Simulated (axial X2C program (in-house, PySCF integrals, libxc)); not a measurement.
## YP⁻: relativistic diatomic calculation

System: YP⁻, single determinant with Ω = 1/2.
Method: PBE0, two-component X2C with atomic mean-field Coulomb and Gaunt terms, Y dyall-acv3z, P dyall-av3z (cores contracted) (axial X2C program (in-house, PySCF integrals, libxc)).

## The input
```
{"zs": [39, 15], "q": -1, "bas": ["dyall-acv3z", "dyall-av3z"], "levels": ["PBE0", "HF", "r2SCAN"], "cc": true, "r0": 2.32, "thr": -1.0, "nmax": 90, "npts": 10, "nst": 2, "ntry": 6}
```

The line is the task of a batch: nuclear charges, charge, bases, the levels to run, a first guess of the distance and further settings. This report covers PBE0 with spin-orbit coupling. The log is that of the reference distance 2.36 Å.

Hardware: 1 thread of Arm Neoverse V1, 24 GiB of memory available, shared host.

Launched within a batch (the task file carries these settings):
```bash
python <driver script> task.json out
```

## Output
```
two-component X2C + atomic mean field  PBE0
basis functions 232  fitting functions 1112  grid points 5080
iter        total energy     max residual
   1      -3718.035548011     1.64e+01
   2      -3720.351348668     1.51e+01
   3      -3722.090999106     1.30e+01
   4      -3723.391930813     1.03e+01
   5      -3724.940666022     4.74e+00
   6      -3725.213749666     2.32e+00
   7      -3725.359738441     1.50e+00
   8      -3725.409868794     3.68e-01
   9      -3725.434822166     2.95e-01
  10      -3725.443323994     2.26e-01
  11      -3725.448147648     7.67e-02
  12      -3725.450263371     7.90e-02
  13      -3725.451349449     9.32e-02
  14      -3725.452214744     9.10e-02
  15      -3725.452733794     4.56e-02
  16      -3725.453063645     3.19e-02
  17      -3725.453276061     3.19e-02
  18      -3725.453447363     2.82e-02
  19      -3725.453584248     2.17e-02
  20      -3725.453719016     2.04e-02
  21      -3725.453796307     1.89e-02
  22      -3725.453852388     9.70e-03
  23      -3725.453892538     1.20e-02
  24      -3725.453920419     5.40e-03
  25      -3725.453937728     6.16e-03
  26      -3725.453948109     5.74e-03
  27      -3725.453953096     6.32e-03
  28      -3725.453956308     2.20e-03
  29      -3725.453958202     1.64e-03
  30      -3725.453959138     1.13e-03
  31      -3725.453959654     8.97e-04
  32      -3725.453960100     1.01e-03
  33      -3725.453960497     8.53e-04
  34      -3725.453960782     4.85e-04
  35      -3725.453960903     7.54e-04
  36      -3725.453961082     7.47e-04
  37      -3725.453961182     8.51e-04
  38      -3725.453961248     3.56e-04
  39      -3725.453961281     2.32e-04
  40      -3725.453961297     1.24e-04
  41      -3725.453961308     1.12e-04
  42      -3725.453961314     8.51e-05
  43      -3725.453961317     8.22e-05
  44      -3725.453961319     6.32e-05
  45      -3725.453961320     1.02e-04
  46      -3725.453961320     3.39e-05
  47      -3725.453961321     2.07e-05
  48      -3725.453961321     1.20e-05
converged
one-electron -5418.48800467  Coulomb 1696.81380543  exact exchange -32.79615312  xc functional -100.64873862  nuclear repulsion 131.17316457  atomic mean-field constant -1.50803491
```

## The points of the curve

| R (Å) | E (hartree) | dipole (D; origin at the first atom, positive when the second is positive) | highest filled (eV) | lowest empty (eV) |
| --- | --- | --- | --- | --- |
| 2.218 | −3725.447625 | −6.72 | −0.13 | 1.53 |
| 2.289 | −3725.452618 | −7.11 | −0.20 | 1.49 |
| 2.360 | −3725.453961 | −7.46 | −0.27 | 1.46 |
| 2.443 | −3725.452001 | −7.82 | −0.35 | 1.42 |
| 2.525 | −3725.447239 | −8.14 | −0.43 | 1.39 |

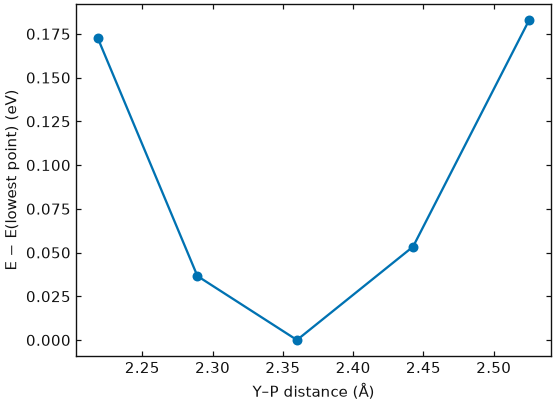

Figure 1. Energy at 5 bond lengths, for one set of occupations held fixed; the line joins the points. A polynomial of degree 3 through 5 points gives rₑ = 2.355 Å, ωₑ = 428.4 cm⁻¹ and Bₑ = 0.1323 cm⁻¹. The minimum lies 3.82 eV below Y + P⁻, each computed as one determinant at the same level.

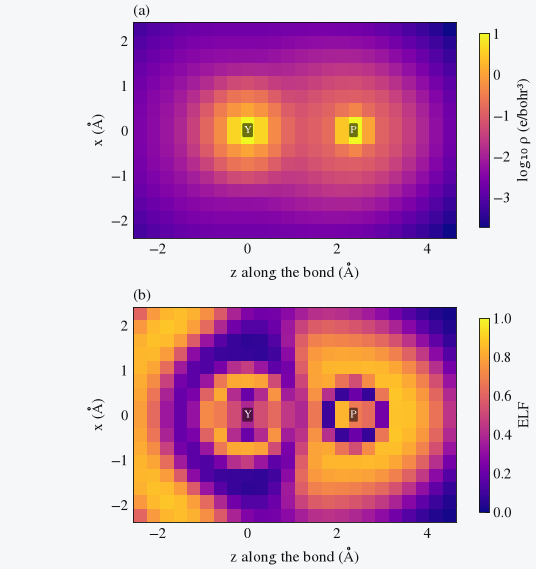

Figure 2. (a) electron density on a logarithmic scale; (b) electron localisation function, in a plane that holds the axis, at 2.36 Å, on points 0.3 Å apart (one half computed, the other mirrored); the structure near the nuclei is finer than these points.

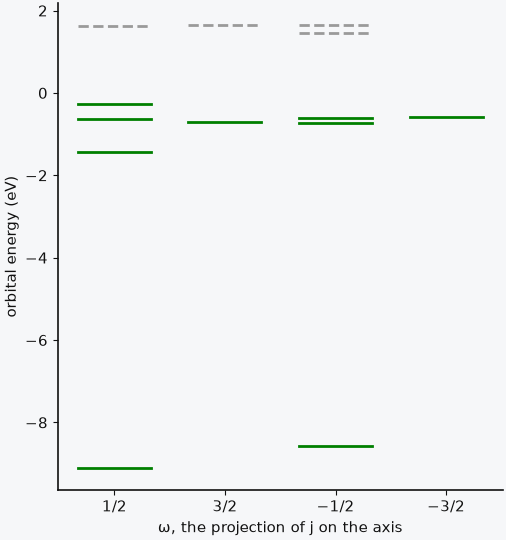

Figure 3. Orbital energies near the frontier at 2.36 Å, filled (solid) and empty (dashed). The highest filled spinor (1/2; 51 % Y s, 18 % Y d) lies at −0.27 eV, the lowest empty one (−1/2; 44 % Y s, 23 % P p) at 1.46 eV.

## Key numbers

| quantity | value |
| --- | --- |
| outcome | converged |
| bond length rₑ | 2.355 Å |
| ωₑ | 428.4 cm⁻¹ |
| energy at the minimum | −3725.45396 hartree |
| depth below the fragments | 3.82 eV |
| wall time | 25 s |
| peak memory | 0.65 GiB |

## Remarks

Limits: 5 of the 10 points asked for were kept.
